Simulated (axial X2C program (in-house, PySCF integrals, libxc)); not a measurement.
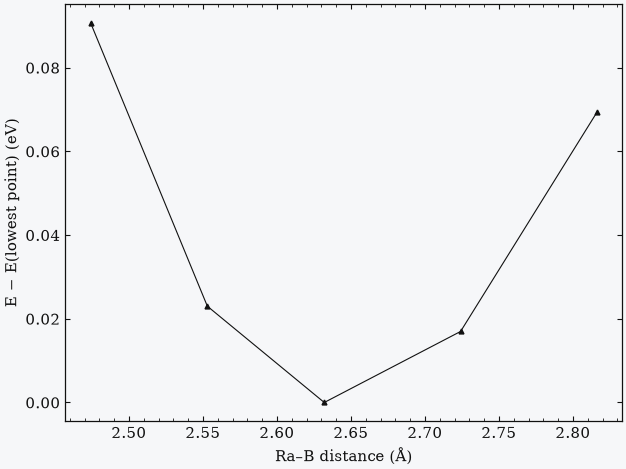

Fig. 1: Energy at 5 bond lengths, for one set of occupations held fixed; the line joins the points. A polynomial of degree 3 through 5 points gives rₑ = 2.641 Å, ωₑ = 375.0 cm⁻¹ and Bₑ = 0.2302 cm⁻¹. The minimum lies 0.88 eV below Ra + B, each computed as one determinant at the same level.

# Run report: RaB, relativistic diatomic calculation

- system: RaB, single determinant with M_S = 1/2 and |Λ| = 0 (not the lowest found).
- method: PBE0, spin-free X2C-1e, Ra dyall-cv3z, B dyall-v3z (cores contracted) (axial X2C program (in-house, PySCF integrals, libxc))

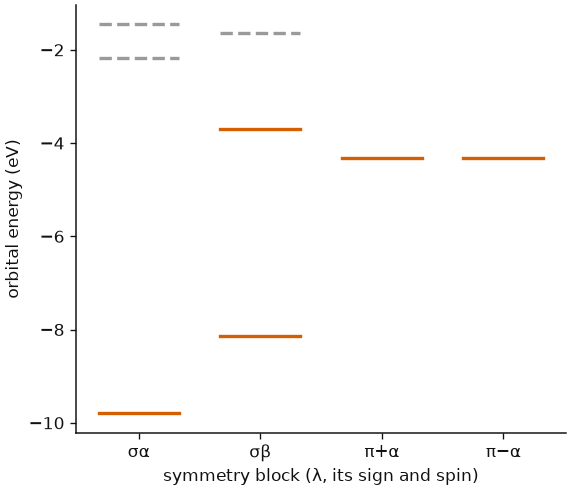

Fig. 2: Orbital energies near the frontier at 2.63 Å, filled (solid) and empty (dashed); a label such as π−α means λ = −1 and α spin. The highest filled orbital (σβ; 60 % Ra s, 19 % B p) lies at −3.70 eV, the lowest empty one (σα; 56 % Ra s, 29 % B p) at −2.17 eV.

These pictures come from the run below.

**Input**
```
{"zs": [88, 5], "q": 0, "bas": ["dyall-cv3z", "dyall-v3z"], "levels": ["PBE0", "HF", "PBE50"], "cc": true, "r0": 2.86, "thr": -2.0, "nmax": 90, "npts": 10, "nst": 2, "ntry": 6}
```

The line is the task of a batch: nuclear charges, charge, bases, the levels to run, a first guess of the distance and further settings. This report covers PBE0 without spin-orbit coupling. The log is that of the reference distance 2.632 Å, started from orbitals converged before.

The run was one of a batch that the task file lists, launched with:
```bash
python <driver script> task.json out
```

**Output**
```
spin-free X2C-1e  PBE0
basis functions 221  fitting functions 1203  grid points 5082
iter        total energy     max residual
   1     -25006.226477088     2.20e-05
   2     -25006.226477103     1.84e-05
   3     -25006.226477107     7.93e-06
converged
one-electron -34201.47688503  Coulomb 9558.32812435  exact exchange -111.18964583  xc functional -340.35234598  nuclear repulsion 88.46427538
```

**The points of the curve**

```csv
R (Å),E (hartree),"dipole (D; origin at the first atom, positive when the second is positive)",highest filled (eV),lowest empty (eV)
2.474,−25006.223143,−3.61,−3.58,−2.00
2.553,−25006.225632,−3.90,−3.64,−2.08
2.632,−25006.226477,−4.19,−3.70,−2.17
2.724,−25006.225853,−4.53,−3.77,−2.26
2.816,−25006.223929,−4.89,−3.84,−2.34
```

**Key numbers**

- outcome: converged
- bond length rₑ: 2.641 Å
- ωₑ: 375.0 cm⁻¹
- energy at the minimum: −25006.22648 hartree
- depth below the fragments: 0.88 eV
- largest ⟨S²⟩ along the curve: 1.77
- hardware: 1 thread of INTEL XEON PLATINUM @ 2.30GHz (Emerald Rapids), 24 GiB of memory available, shared host
- wall time: 5.3 s
- peak memory: 0.89 GiB

**Remarks**

⟨S²⟩ reaches 1.77 where a pure state of this multiplicity has 0.75, so the determinant is spin-contaminated. Caveats: 5 of the 10 points asked for were kept.
